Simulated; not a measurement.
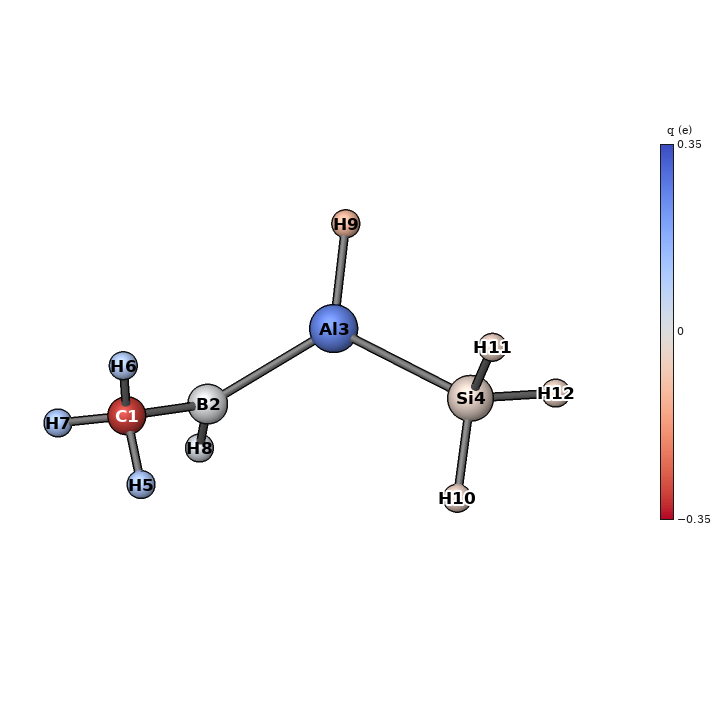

Atoms are coloured by their Mulliken charges. The geometry was computed by an optimisation with PBE0-D4/def2-TZVP. Properties computed with RKS PBE-D4/def2-TZVPP.

Question: Which atom carries the highest charge (most positive or least negative)?

Answer: Al3 (0.25 e).

Question: And the lowest?

Answer: C1 (−0.31 e).

List the Mulliken charges.

| atom | value (e) |
| --- | --- |
| C1 | −0.31 |
| B2 | 0.00 |
| Al3 | 0.25 |
| Si4 | −0.04 |
| H5 | 0.11 |
| H6 | 0.10 |
| H7 | 0.11 |
| H8 | 0.02 |
| H9 | −0.11 |
| H10 | −0.05 |
| H11 | −0.05 |
| H12 | −0.04 |

Mulliken values depend strongly on the basis set and can even reverse the polarity of a bond.

Time and hardware: the PBE-D4/def2-TZVPP single point behind this (12 atoms in its input) took 8.5 s of wall time on 2 threads of AMD EPYC 7571. The host was shared with other jobs. The program was a development build.
